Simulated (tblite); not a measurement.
Run report: C5H5Br2, geometry relaxation (part 2 of 3)

Continued. System: C5H5Br2, multiplicity 2, SMILES BrC1=C(Br)CC[CH]1. Method: GFN2-xTB geometry optimisation, gas phase (tblite 0.8.0). It belongs to a series of runs on one base structure; here: H removed from sp3 C.

Geometry of the input (Å):
```
Br 0.2272  3.2145  -0.0113
C  0.0725  1.3094  0.0723
C  1.0591  0.3954  0.0538
Br 2.9369  0.6606  -0.1061
C  0.4292  -0.9612  0.1613
C  -0.9121  -0.6839  -0.4953
C  -1.2504  0.6189  0.2045
H  0.9946  -1.6821  -0.4635
H  0.2629  -1.2925  1.1927
H  -1.6578  -1.4754  -0.3447
H  -0.7480  -0.4135  -1.5730
H  -1.4129  0.3090  1.2833
```

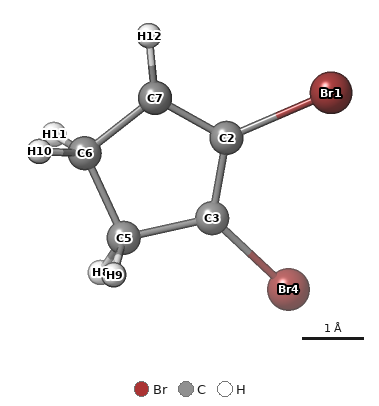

Figure 1. The geometry at step 31 of the log (ball-and-stick view, seen at a tilt; atoms are numbered from 1 in the order of the input).

## Trajectory as extended XYZ, continued
```
12
Properties=species:S:1:pos:R:3:forces:R:3 step=20 energy=-581.08372
Br    0.3594    3.1223    0.5655   -0.0640  -0.1460   0.0190
C     0.0757    1.2714    0.2850    0.0870  -0.3220  -0.0780
C     1.1070    0.3667    0.0378    0.2590  -0.1010   0.0190
Br    2.9095    0.7967   -0.1806   -0.0670  -0.0200   0.0840
C     0.5702   -1.0387    0.0005    0.1320   0.1950   0.0790
C    -0.9142   -0.7692   -0.2681    0.0090   0.0180  -0.0400
C    -1.1358    0.6224    0.2507    0.0270   0.0500  -0.3060
H     1.0245   -1.7115   -0.7366    0.0360   0.3300   0.0920
H     0.7204   -1.4943    0.9937   -0.0840   0.0110  -0.1760
H    -1.5670   -1.5530    0.1073   -0.1150   0.1530   0.1850
H    -1.0527   -0.7093   -1.3546   -0.1360  -0.1710  -0.0580
H    -2.0957    1.0957    0.2734   -0.0850   0.0030   0.1810
12
Properties=species:S:1:pos:R:3:forces:R:3 step=21 energy=-581.10345
Br    0.3585    3.1120    0.5771   -0.0270   0.1180   0.0690
C     0.0792    1.2770    0.2962    0.0150  -0.5320  -0.2460
C     1.1098    0.3718    0.0479    0.2930  -0.1860   0.0280
Br    2.9172    0.7972   -0.1793   -0.1560  -0.0360   0.1100
C     0.5679   -1.0326    0.0010    0.1800   0.1720   0.0240
C    -0.9178   -0.7698   -0.2717    0.0450   0.0720  -0.0210
C    -1.1328    0.6330    0.2228    0.0250  -0.0880  -0.1770
H     1.0240   -1.6957   -0.7411    0.0670   0.2880   0.0360
H     0.7248   -1.5047    0.9850   -0.1160   0.0520  -0.1450
H    -1.5683   -1.5447    0.1323   -0.0760   0.2160   0.1360
H    -1.0670   -0.7407   -1.3605   -0.1090  -0.1480   0.0390
H    -2.0942    1.0964    0.2645   -0.1410   0.0720   0.1470
12
Properties=species:S:1:pos:R:3:forces:R:3 step=22 energy=-581.12473
Br    0.3578    3.1021    0.5947   -0.0050   0.2390   0.0920
C     0.0838    1.2730    0.3048   -0.0400  -0.4180  -0.3530
C     1.1186    0.3732    0.0589    0.1870  -0.1900   0.0590
Br    2.9236    0.7984   -0.1762   -0.1490  -0.0340   0.1260
C     0.5693   -1.0237    0.0005    0.1220   0.0310  -0.0420
C    -0.9208   -0.7700   -0.2745    0.0400   0.0570  -0.0350
C    -1.1308    0.6434    0.1896   -0.1460  -0.1280  -0.0230
H     1.0260   -1.6735   -0.7475    0.1140   0.1890  -0.0630
H     0.7303   -1.5162    0.9724   -0.1340   0.0760  -0.0830
H    -1.5706   -1.5318    0.1648    0.0070   0.2820   0.0650
H    -1.0867   -0.7789   -1.3649   -0.0620  -0.1220   0.1660
H    -2.0992    1.1035    0.2515    0.0660   0.0160   0.0930
12
Properties=species:S:1:pos:R:3:forces:R:3 step=23 energy=-581.14085
Br    0.3558    3.0983    0.6051   -0.0070   0.1770   0.0820
C     0.0869    1.2640    0.3042   -0.0510  -0.0980  -0.3470
C     1.1284    0.3712    0.0684    0.0080  -0.1150   0.0730
Br    2.9261    0.7977   -0.1704   -0.0600  -0.0160   0.1240
C     0.5714   -1.0161   -0.0003    0.0220  -0.1180  -0.1010
C    -0.9223   -0.7692   -0.2793    0.0420   0.0010  -0.0250
C    -1.1305    0.6483    0.1628   -0.1340  -0.1280   0.0970
H     1.0306   -1.6532   -0.7510    0.1630   0.0640  -0.1720
H     0.7288   -1.5220    0.9618   -0.1240   0.0510   0.0060
H    -1.5734   -1.5153    0.1872    0.0500   0.2610   0.0320
H    -1.1014   -0.8096   -1.3675   -0.0250  -0.0930   0.1960
H    -2.0993    1.1051    0.2530    0.1160   0.0140   0.0340
12
Properties=species:S:1:pos:R:3:forces:R:3 step=24 energy=-581.15161
Br    0.3556    3.0998    0.6187   -0.0250   0.0310   0.0430
C     0.0879    1.2582    0.2982   -0.0520   0.1580  -0.2720
C     1.1342    0.3684    0.0782   -0.1260  -0.0340   0.0550
Br    2.9252    0.7970   -0.1653    0.0310   0.0010   0.1190
C     0.5732   -1.0128   -0.0028   -0.0230  -0.1970  -0.1160
C    -0.9221   -0.7692   -0.2806    0.0190  -0.0450  -0.0100
C    -1.1314    0.6499    0.1458   -0.0480  -0.0640   0.1380
H     1.0341   -1.6380   -0.7597    0.1800  -0.0050  -0.2040
H     0.7283   -1.5272    0.9534   -0.1050   0.0150   0.0410
H    -1.5726   -1.5003    0.2076    0.0480   0.1940   0.0320
H    -1.1130   -0.8351   -1.3641   -0.0100  -0.0650   0.1650
H    -2.0982    1.1087    0.2445    0.1120   0.0100   0.0090
12
Properties=species:S:1:pos:R:3:forces:R:3 step=25 energy=-581.16261
Br    0.3561    3.1024    0.6390   -0.0470  -0.1110  -0.0140
C     0.0875    1.2565    0.2873   -0.0290   0.3180  -0.1500
C     1.1372    0.3654    0.0918   -0.1990   0.0340   0.0000
Br    2.9236    0.7963   -0.1583    0.0930   0.0100   0.1200
C     0.5747   -1.0124   -0.0074   -0.0270  -0.1930  -0.1100
C    -0.9213   -0.7704   -0.2801   -0.0070  -0.0620   0.0220
C    -1.1318    0.6513    0.1290    0.0560   0.0080   0.1250
H     1.0389   -1.6207   -0.7757    0.1710  -0.0470  -0.1780
H     0.7281   -1.5347    0.9435   -0.0750  -0.0360   0.0390
H    -1.5695   -1.4814    0.2350    0.0170   0.0930   0.0480
H    -1.1272   -0.8671   -1.3560   -0.0110  -0.0290   0.0990
H    -2.0950    1.1142    0.2261    0.0580   0.0150  -0.0020
12
Properties=species:S:1:pos:R:3:forces:R:3 step=26 energy=-581.17199
Br    0.3564    3.1027    0.6621   -0.0590  -0.1700  -0.0650
C     0.0867    1.2603    0.2746   -0.0020   0.2950  -0.0330
C     1.1367    0.3635    0.1061   -0.1740   0.0680  -0.0740
Br    2.9233    0.7959   -0.1495    0.0860   0.0040   0.1290
C     0.5761   -1.0148   -0.0138   -0.0010  -0.1080  -0.0820
C    -0.9208   -0.7727   -0.2782   -0.0320  -0.0440   0.0490
C    -1.1309    0.6537    0.1130    0.1020   0.0620   0.0760
H     1.0456   -1.6033   -0.7965    0.1280  -0.0520  -0.0990
H     0.7284   -1.5444    0.9329   -0.0360  -0.0770  -0.0060
H    -1.5656   -1.4612    0.2670   -0.0100   0.0050   0.0580
H    -1.1431   -0.9021   -1.3453   -0.0210   0.0100   0.0530
H    -2.0915    1.1217    0.2016    0.0180   0.0070  -0.0060
12
Properties=species:S:1:pos:R:3:forces:R:3 step=27 energy=-581.17772
Br    0.3552    3.0994    0.6765   -0.0510  -0.1110  -0.0810
C     0.0863    1.2669    0.2646    0.0190   0.1410   0.0320
C     1.1338    0.3631    0.1143   -0.0770   0.0610  -0.1290
Br    2.9245    0.7957   -0.1405    0.0380  -0.0110   0.1390
C     0.5771   -1.0178   -0.0198    0.0150  -0.0020  -0.0460
C    -0.9210   -0.7748   -0.2763   -0.0230   0.0050   0.0700
C    -1.1285    0.6563    0.1030    0.0490   0.0700   0.0210
H     1.0533   -1.5914   -0.8123    0.0720  -0.0420  -0.0230
H     0.7275   -1.5524    0.9251    0.0000  -0.0910  -0.0570
H    -1.5634   -1.4465    0.2903   -0.0220  -0.0470   0.0630
H    -1.1547   -0.9260   -1.3365   -0.0350   0.0360   0.0210
H    -2.0888    1.1269    0.1855    0.0150  -0.0100  -0.0100
12
Properties=species:S:1:pos:R:3:forces:R:3 step=28 energy=-581.18056
Br    0.3534    3.0954    0.6811   -0.0330  -0.0110  -0.0710
C     0.0866    1.2718    0.2602    0.0090  -0.0130   0.0340
C     1.1314    0.3638    0.1150    0.0040   0.0380  -0.1390
Br    2.9262    0.7957   -0.1332   -0.0010  -0.0200   0.1440
C     0.5780   -1.0195   -0.0237    0.0150   0.0550  -0.0170
C    -0.9216   -0.7757   -0.2744   -0.0140   0.0320   0.0600
C    -1.1268    0.6586    0.0991   -0.0030   0.0500  -0.0040
H     1.0592   -1.5867   -0.8199    0.0250  -0.0250   0.0180
H     0.7270   -1.5576    0.9205    0.0230  -0.0770  -0.0910
H    -1.5632   -1.4402    0.3019   -0.0130  -0.0540   0.0560
H    -1.1610   -0.9360   -1.3318   -0.0420   0.0480   0.0220
H    -2.0880    1.1298    0.1792    0.0310  -0.0240  -0.0110
12
Properties=species:S:1:pos:R:3:forces:R:3 step=29 energy=-581.18291
Br    0.3511    3.0919    0.6804   -0.0120   0.0840  -0.0540
C     0.0869    1.2748    0.2577    0.0060  -0.1130   0.0210
C     1.1296    0.3649    0.1108    0.0590   0.0100  -0.1180
Br    2.9278    0.7954   -0.1250   -0.0200  -0.0230   0.1410
C     0.5789   -1.0204   -0.0269    0.0040   0.0770  -0.0030
C    -0.9222   -0.7757   -0.2721   -0.0030   0.0410   0.0400
C    -1.1258    0.6605    0.0987   -0.0550   0.0090  -0.0180
H     1.0647   -1.5856   -0.8235   -0.0220  -0.0060   0.0370
H     0.7264   -1.5616    0.9166    0.0420  -0.0510  -0.1040
H    -1.5637   -1.4379    0.3078    0.0040  -0.0460   0.0500
H    -1.1649   -0.9383   -1.3284   -0.0480   0.0480   0.0190
H    -2.0877    1.1314    0.1780    0.0440  -0.0300  -0.0090
12
Properties=species:S:1:pos:R:3:forces:R:3 step=30 energy=-581.18585
Br    0.3483    3.0896    0.6785    0.0090   0.1560  -0.0400
C     0.0873    1.2767    0.2557   -0.0040  -0.1710  -0.0010
C     1.1284    0.3663    0.1027    0.0850  -0.0190  -0.0670
Br    2.9296    0.7948   -0.1122   -0.0170  -0.0200   0.1320
C     0.5805   -1.0205   -0.0313   -0.0150   0.0690   0.0050
C    -0.9231   -0.7752   -0.2682   -0.0110   0.0140  -0.0110
C    -1.1255    0.6630    0.0985   -0.0690  -0.0430  -0.0220
H     1.0712   -1.5853   -0.8273   -0.0810   0.0200   0.0420
H     0.7273   -1.5676    0.9096    0.0630  -0.0070  -0.1020
H    -1.5642   -1.4366    0.3159    0.0420  -0.0160   0.0280
H    -1.1708   -0.9397   -1.3237   -0.0480   0.0470   0.0380
H    -2.0876    1.1338    0.1756    0.0470  -0.0310  -0.0030
12
Properties=species:S:1:pos:R:3:forces:R:3 step=31 energy=-581.18922
Br    0.3448    3.0898    0.6735    0.0240   0.1700  -0.0370
C     0.0876    1.2765    0.2528    0.0020  -0.1380  -0.0110
C     1.1280    0.3676    0.0909    0.0790  -0.0390   0.0060
Br    2.9311    0.7935   -0.0940    0.0120  -0.0110   0.1150
C     0.5820   -1.0197   -0.0365   -0.0420   0.0350  -0.0010
C    -0.9244   -0.7745   -0.2637   -0.0010  -0.0160  -0.0420
C    -1.1257    0.6643    0.0998   -0.0610  -0.0890  -0.0210
H     1.0771   -1.5857   -0.8300   -0.1340   0.0380   0.0160
H     0.7289   -1.5741    0.9000    0.0840   0.0380  -0.0660
H    -1.5640   -1.4361    0.3236    0.0700   0.0030   0.0150
H    -1.1774   -0.9379   -1.3176   -0.0550   0.0290   0.0180
H    -2.0868    1.1354    0.1752    0.0210  -0.0190   0.0070
12
Properties=species:S:1:pos:R:3:forces:R:3 step=32 energy=-581.19250
Br    0.3424    3.0934    0.6733    0.0230   0.1010  -0.0540
C     0.0881    1.2756    0.2507   -0.0080  -0.0560  -0.0160
C     1.1288    0.3688    0.0822    0.0290  -0.0400   0.0750
Br    2.9327    0.7920   -0.0729    0.0510  -0.0030   0.1010
C     0.5831   -1.0178   -0.0428   -0.0480  -0.0180  -0.0040
C    -0.9258   -0.7745   -0.2588   -0.0260  -0.0630  -0.0820
C    -1.1265    0.6657    0.0964    0.0080  -0.0950  -0.0050
H     1.0798   -1.5826   -0.8362   -0.1660   0.0470  -0.0300
H     0.7344   -1.5830    0.8863    0.0930   0.0810  -0.0220
H    -1.5613   -1.4335    0.3393    0.1070   0.0340  -0.0210
H    -1.1889   -0.9436   -1.3101   -0.0480   0.0190   0.0410
H    -2.0856    1.1388    0.1665   -0.0140  -0.0050   0.0180
12
Properties=species:S:1:pos:R:3:forces:R:3 step=33 energy=-581.19574
Br    0.3400    3.0984    0.6698    0.0150   0.0030  -0.0770
C     0.0884    1.2740    0.2468    0.0080   0.0550   0.0010
C     1.1298    0.3693    0.0750   -0.0100  -0.0260   0.1230
Br    2.9346    0.7899   -0.0498    0.0790   0.0010   0.0880
C     0.5829   -1.0160   -0.0485   -0.0420  -0.0540  -0.0220
C    -0.9275   -0.7756   -0.2560    0.0110  -0.0500  -0.0450
C    -1.1262    0.6647    0.0940    0.0360  -0.0640   0.0050
H     1.0789   -1.5788   -0.8419   -0.1620   0.0300  -0.0990
H     0.7399   -1.5891    0.8730    0.0950   0.0920   0.0450
H    -1.5568   -1.4304    0.3521    0.0920   0.0130  -0.0210
H    -1.1996   -0.9466   -1.3021   -0.0590  -0.0140  -0.0230
H    -2.0830    1.1396    0.1614   -0.0630   0.0130   0.0250
12
Properties=species:S:1:pos:R:3:forces:R:3 step=34 energy=-581.19963
Br    0.3387    3.1049    0.6745   -0.0020  -0.1200  -0.1110
C     0.0891    1.2742    0.2435   -0.0020   0.1210   0.0090
C     1.1314    0.3700    0.0744   -0.0560  -0.0060   0.1490
Br    2.9383    0.7876   -0.0200    0.0770  -0.0050   0.0810
C     0.5822   -1.0137   -0.0568    0.0040  -0.0820  -0.0170
C    -0.9295   -0.7780   -0.2519   -0.0160  -0.0470  -0.0370
C    -1.1258    0.6653    0.0833    0.0830  -0.0020   0.0240
H     1.0734   -1.5681   -0.8572   -0.1420   0.0140  -0.1600
H     0.7520   -1.5997    0.8538    0.0790   0.1060   0.0780
H    -1.5479   -1.4227    0.3803    0.0970   0.0250  -0.0660
H    -1.2201   -0.9647   -1.2913   -0.0380  -0.0210   0.0200
H    -2.0807    1.1442    0.1415   -0.0840   0.0160   0.0300
12
Properties=species:S:1:pos:R:3:forces:R:3 step=35 energy=-581.20497
Br    0.3362    3.1113    0.6708   -0.0140  -0.2140  -0.1350
C     0.0898    1.2750    0.2370    0.0130   0.1550   0.0320
C     1.1323    0.3703    0.0740   -0.0480   0.0170   0.1480
Br    2.9442    0.7838    0.0206    0.0290  -0.0220   0.0690
C     0.5805   -1.0122   -0.0663    0.0580  -0.0620  -0.0290
C    -0.9321   -0.7815   -0.2489    0.0410   0.0340   0.0460
C    -1.1238    0.6636    0.0745    0.0600   0.0910   0.0300
H     1.0627   -1.5564   -0.8761   -0.0930  -0.0170  -0.2240
H     0.7662   -1.6073    0.8332    0.0590   0.0810   0.1220
H    -1.5350   -1.4141    0.4066    0.0330  -0.0280  -0.0540
H    -1.2428   -0.9790   -1.2777   -0.0330  -0.0560  -0.0360
H    -2.0769    1.1458    0.1263   -0.1080   0.0200   0.0320
12
Properties=species:S:1:pos:R:3:forces:R:3 step=36 energy=-581.21173
Br    0.3333    3.1159    0.6697   -0.0180  -0.2540  -0.1510
C     0.0913    1.2786    0.2292    0.0180   0.0990   0.0450
C     1.1336    0.3711    0.0796   -0.0240   0.0260   0.1160
Br    2.9524    0.7785    0.0766   -0.0630  -0.0470   0.0560
C     0.5797   -1.0105   -0.0805    0.1320  -0.0340  -0.0200
C    -0.9347   -0.7856   -0.2431    0.0150   0.0850   0.0750
C    -1.1210    0.6650    0.0587    0.0100   0.1530   0.0230
H     1.0463   -1.5373   -0.9098   -0.0450  -0.0190  -0.2250
H     0.7886   -1.6188    0.8055    0.0240   0.0630   0.0930
H    -1.5163   -1.4005    0.4490    0.0080  -0.0260  -0.0950
H    -1.2779   -1.0079   -1.2589    0.0270  -0.0510   0.0510
H    -2.0740    1.1509    0.0980   -0.0830   0.0060   0.0320
12
Properties=species:S:1:pos:R:3:forces:R:3 step=37 energy=-581.21892
Br    0.3288    3.1163    0.6514   -0.0010  -0.1790  -0.1260
C     0.0933    1.2818    0.2207    0.0120  -0.0160   0.0540
C     1.1344    0.3712    0.0830    0.0370   0.0240   0.0560
Br    2.9593    0.7714    0.1350   -0.1530  -0.0660   0.0320
C     0.5801   -1.0105   -0.0933    0.1430   0.0500  -0.0280
C    -0.9361   -0.7879   -0.2384    0.0850   0.1740   0.1070
C    -1.1181    0.6646    0.0528   -0.0540   0.2010   0.0020
H     1.0264   -1.5245   -0.9413    0.0200  -0.0150  -0.1910
H     0.8086   -1.6212    0.7848   -0.0010  -0.0050   0.0660
H    -1.4979   -1.3923    0.4728   -0.0890  -0.0990  -0.0160
H    -1.3053   -1.0204   -1.2413    0.0610  -0.0710   0.0170
H    -2.0722    1.1506    0.0879   -0.0600   0.0050   0.0280
12
Properties=species:S:1:pos:R:3:forces:R:3 step=38 energy=-581.22411
Br    0.3259    3.1124    0.6398    0.0270  -0.0520  -0.0920
C     0.0951    1.2840    0.2157    0.0060  -0.0930   0.0510
C     1.1359    0.3717    0.0873    0.0450   0.0000   0.0060
Br    2.9617    0.7658    0.1769   -0.1690  -0.0620   0.0170
C     0.5832   -1.0095   -0.1038    0.1030   0.0570  -0.0190
C    -0.9357   -0.7869   -0.2329    0.0260   0.1250   0.0810
C    -1.1168    0.6689    0.0465   -0.0950   0.1150  -0.0220
H     1.0140   -1.5137   -0.9686    0.0340   0.0250  -0.0930
H     0.8235   -1.6247    0.7698   -0.0160  -0.0230  -0.0140
H    -1.4867   -1.3865    0.4937   -0.0680  -0.0580  -0.0360
H    -1.3257   -1.0349   -1.2277    0.1240  -0.0370   0.0940
H    -2.0733    1.1529    0.0773   -0.0160   0.0030   0.0260
12
Properties=species:S:1:pos:R:3:forces:R:3 step=39 energy=-581.22774
Br    0.3242    3.1073    0.6188    0.0610   0.0970  -0.0400
C     0.0961    1.2826    0.2156   -0.0330  -0.1130   0.0310
C     1.1368    0.3714    0.0852    0.0240  -0.0150  -0.0260
Br    2.9583    0.7615    0.1926   -0.0860  -0.0330   0.0110
C     0.5872   -1.0094   -0.1071   -0.0150   0.0750   0.0040
C    -0.9335   -0.7826   -0.2303    0.0560   0.0750   0.0420
C    -1.1180    0.6709    0.0538   -0.0600   0.0350  -0.0250
H     1.0086   -1.5166   -0.9757    0.0500   0.0430  -0.0420
H     0.8265   -1.6189    0.7706   -0.0050  -0.0610  -0.0390
H    -1.4856   -1.3917    0.4833   -0.0940  -0.0840   0.0630
H    -1.3231   -1.0254   -1.2240    0.1070  -0.0410  -0.0010
H    -2.0763    1.1502    0.0912   -0.0060   0.0210   0.0220
12
Properties=species:S:1:pos:R:3:forces:R:3 step=40 energy=-581.22948
Br    0.3236    3.1077    0.6138    0.0690   0.0990  -0.0340
C     0.0962    1.2814    0.2151   -0.0290  -0.0440   0.0230
C     1.1376    0.3716    0.0828    0.0120  -0.0130  -0.0080
Br    2.9572    0.7588    0.2098   -0.0640  -0.0230   0.0050
C     0.5894   -1.0079   -0.1122   -0.0490   0.0110   0.0150
C    -0.9332   -0.7804   -0.2264   -0.0200  -0.0390   0.0190
C    -1.1193    0.6742    0.0512   -0.0210  -0.0420  -0.0190
H     1.0088   -1.5128   -0.9857    0.0150   0.0750   0.0020
H     0.8313   -1.6234    0.7622   -0.0040  -0.0310  -0.0690
H    -1.4843   -1.3909    0.4929   -0.0220  -0.0080   0.0000
H    -1.3288   -1.0319   -1.2177    0.1260  -0.0150   0.0440
H    -2.0773    1.1529    0.0882   -0.0120   0.0300   0.0220
12
Properties=species:S:1:pos:R:3:forces:R:3 step=41 energy=-581.23088
Br    0.3246    3.1105    0.6078    0.0650   0.0580  -0.0360
C     0.0956    1.2800    0.2160   -0.0160   0.0260   0.0150
C     1.1379    0.3717    0.0803   -0.0380  -0.0040   0.0100
Br    2.9540    0.7565    0.2179   -0.0060  -0.0080   0.0040
C     0.5900   -1.0067   -0.1146   -0.0560  -0.0250   0.0220
C    -0.9328   -0.7793   -0.2241   -0.0460  -0.0860   0.0020
C    -1.1205    0.6750    0.0519    0.0130  -0.0600  -0.0080
H     1.0096   -1.5117   -0.9885   -0.0040   0.0860   0.0010
H     0.8327   -1.6254    0.7572    0.0040  -0.0270  -0.0510
H    -1.4852   -1.3921    0.4940    0.0040   0.0140  -0.0060
H    -1.3271   -1.0330   -1.2149    0.1080  -0.0080   0.0270
H    -2.0778    1.1538    0.0910   -0.0280   0.0340   0.0200
12
Properties=species:S:1:pos:R:3:forces:R:3 step=42 energy=-581.23262
Br    0.3265    3.1157    0.5978    0.0530  -0.0080  -0.0400
C     0.0950    1.2795    0.2152   -0.0110   0.0890   0.0040
C     1.1377    0.3720    0.0787   -0.0690   0.0060   0.0310
Br    2.9508    0.7518    0.2405    0.0310   0.0020  -0.0020
C     0.5898   -1.0051   -0.1200   -0.0360  -0.0590   0.0170
C    -0.9335   -0.7799   -0.2198   -0.0530  -0.1000  -0.0020
C    -1.1215    0.6755    0.0495    0.0390  -0.0530   0.0090
H     1.0075   -1.5042   -0.9993   -0.0240   0.0970   0.0090
H     0.8385   -1.6306    0.7441    0.0110  -0.0310  -0.0250
H    -1.4828   -1.3906    0.5034    0.0250   0.0300  -0.0150
H    -1.3294   -1.0405   -1.2070    0.0770  -0.0050   0.0000
H    -2.0775    1.1558    0.0908   -0.0430   0.0320   0.0140
```

The GFN2-xTB geometry optimisation behind this (12 atoms in its input) needed 0.33 s of wall time on one thread of Arm Neoverse V2, with a peak memory of 0.23 GiB. The host was shared, so the time is rough.
